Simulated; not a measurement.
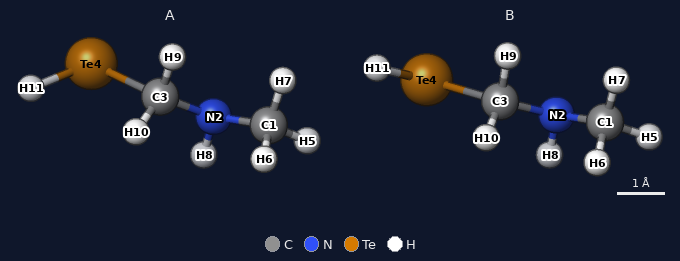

Two geometries of C2H7NTe (coarse preliminary run), drawn at one scale. One is the start of a relaxation, the other its converged end. The picture is a ball-and-stick view, seen from a free direction.

These are results of RKS PBE-D4/def2-SVP, not measurements. Set-up: force threshold 0.03 eV/Å; at most 200 steps.

Question: Which geometry has the lower energy?

Answer: Structure A is the relaxed one. The start comes from a force field. After 7 geometry steps the energy has fallen by 30.0 kJ/mol. The largest force component goes from 2 to 0.017 eV/Å. The atom that moves furthest after the best rigid fit is H11 (0.56 Å). By element the largest moves are H 0.56 Å, Te 0.36 Å, C 0.15 Å, N 0.13 Å. Near-neighbour distances that change, for instance: C3–Te4 2.150 → 2.211 Å, C3–H10 1.065 → 1.118 Å, C3–H9 1.152 → 1.108 Å, C1–N2 1.418 → 1.454 Å. Among the angles between lasting bonds that change: C1–N2–C3 108.7° → 115.0°, H5–C1–H6 102.2° → 107.8°, N2–C1–H7 114.9° → 109.8°. Among other motions, groups turn about C3–Te4 by about 35°. The run took about 40 core-seconds on a shared host.
